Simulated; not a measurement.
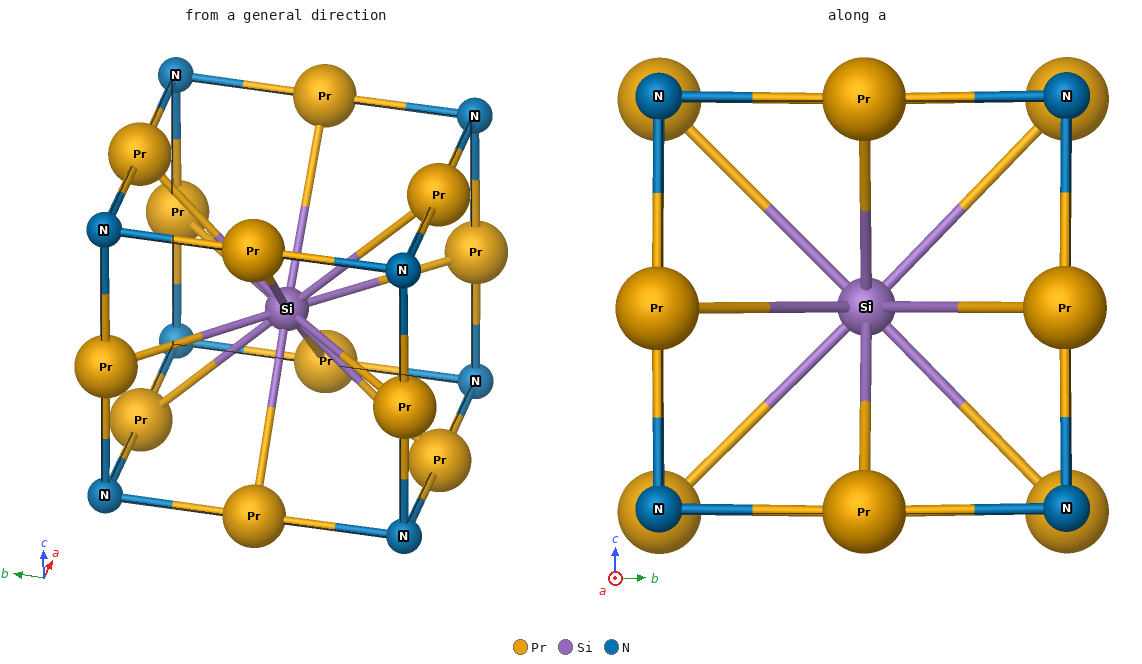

Drawn in the ball-and-stick manner and seen from a general direction and along the a axis. Thin lines show the simulation cell, with boundary atoms drawn in all their periodic places.

The box has a = 4.712 Å, b = 4.716 Å, c = 4.772 Å, α = 89.93°, β = 90.74°, γ = 88.78°.

### What composition does the cell have?

Pr3SiN. The cell holds 3 Pr, 1 Si, 1 N, counting shared atoms by their share.

### To which atoms is each Si bonded?

Twelve Pr in a cuboctahedral arrangement at about 3.2 to 3.4 Å.

### What is the topology of the bonding, in broad terms?

The bonds build a three-dimensional framework.

### What pseudo-symmetry does the cell have?

It is a distorted form of a primitive cubic structure, space group Pm-3m (No. 221) within 0.25 Å: cubic antiperovskite.

Provenance: a known structure type with an atom taken out, added or moved, with the atoms shaken; not relaxed. It was run through an electronic-structure code as a DFT input.

Timing: the run behind this (5 atoms in its input) took 1.9 min on one thread (processor not recorded). The program was a development build.
